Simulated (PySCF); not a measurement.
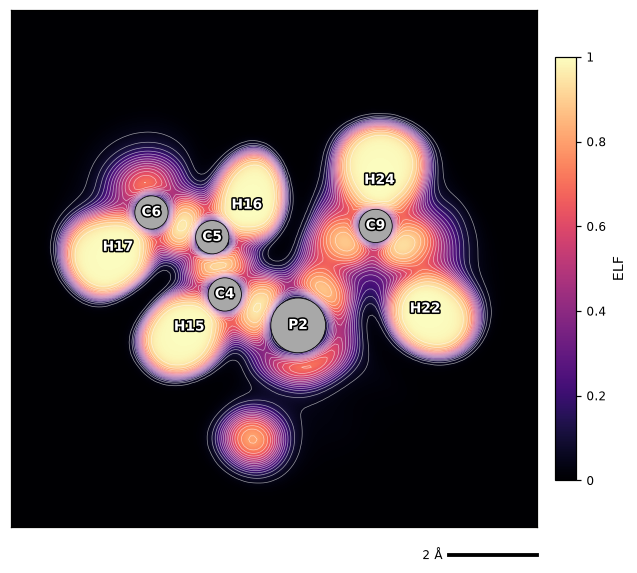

C$_{6}$H$_{15}$BP$_{2}$. ELF on the plane of atoms P2, C4 and C5. Grey discs cover the atomic cores.

Geometry: GFN2-xTB.

Method: PBE0/pcSseg-1, SCF density, gas phase, non-relativistic in PySCF.

```xyz
24

B    -1.6635    1.2636   -1.2424
P    -0.5679    0.6331    0.2464
P    -0.9161    1.5469    2.1951
C     1.1999    0.9390    0.0458
C     2.1068    0.0178   -0.2562
C     3.5500    0.3016   -0.4935
C    -0.6488   -1.1377    0.6854
C    -1.9890   -1.8098    0.5798
C    -0.9202   -2.1315   -0.4078
H    -2.7899    1.0561   -0.9127
H    -1.2978    0.6397   -2.1859
H    -1.3971    2.4243   -1.3060
H    -2.2967    1.4451    2.0353
H    -0.8937    2.8222    1.6331
H     1.4772    1.9864    0.1063
H     1.8135   -1.0204   -0.3429
H     3.7603    1.3658   -0.4203
H     3.8404   -0.0500   -1.4831
H     4.1609   -0.2314    0.2353
H     0.0046   -1.4347    1.5000
H    -2.2513   -2.5460    1.3255
H    -2.8226   -1.2153    0.2350
H    -1.0367   -1.7500   -1.4116
H    -0.4342   -3.0949   -0.3529
```

### Interpret the plot.

The plane passes through P, C and H nuclei. C–C (1.33 Å): the ELF peaks at about 0.90 between the atoms; a multiple bond. C–P (1.81 Å): the ELF peaks at about 0.95 between the atoms (localised, covalent bonding). C–H (1.09 Å): the ELF climbs to about 1 towards the hydrogen, as it does in any bond to H; an ordinary covalent bond to hydrogen. C–C (1.49 Å): the ELF peaks at about 0.95 between the atoms, as expected for localised, covalent bonding.

The PBE0/pcSseg-1 NMR shielding run behind this (24 atoms in its input) took 1.8 min (wall time) on one thread of Arm Neoverse N1, with a peak memory of 1.1 GiB. The host was shared, so the time is rough.
